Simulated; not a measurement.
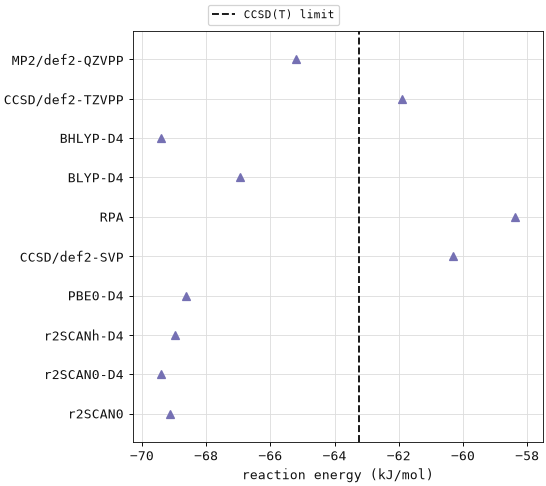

Electronic reaction energy of CH₅ClGe (Cl[CH2][GeH3]) + CH₄S (CS) → CH₆GeS (C[S][GeH3]) + CH₃Cl (CCl) (SMILES in brackets) at several levels (functionals in def2-TZVPP unless a basis is named), isolated molecules at PBE0-D4 triple-zeta geometries, minima by their frequencies, no zero-point or thermal terms. The line is frozen-core CCSD(T) at the basis limit (MP2 extrapolated from triple and quadruple zeta, plus CCSD(T) less MP2 in a smaller set). RPA holds a correlation term that converges slowly with the basis, so part of the distance to the limit is basis error. No dispersion term is added to r2SCAN0. The distance of MP2/def2-QZVPP, CCSD/def2-TZVPP and CCSD/def2-SVP to the limit includes basis error.

Question: Which level comes closest to the line (CCSD(T) limit), and which misses most?

Answer: Closest CCSD/def2-TZVPP (−61.9 kJ/mol), against −63.2 kJ/mol; farthest r2SCAN0-D4 (−69.4 kJ/mol).

Question: What do zero-point energy and temperature add?

Answer: Zero-point change 6.5 kJ/mol; at 298.15 K and 1 bar the CCSD(T) limit plus thermal terms gives an enthalpy of reaction of −56.3 and a free energy of −54.6 kJ/mol (harmonic PBE0-D4 modes, ideal gas).

Known limits of this run: no scalar relativity up to krypton; outer-core shells are correlated without core-valence functions, which makes the correlated values less sure.
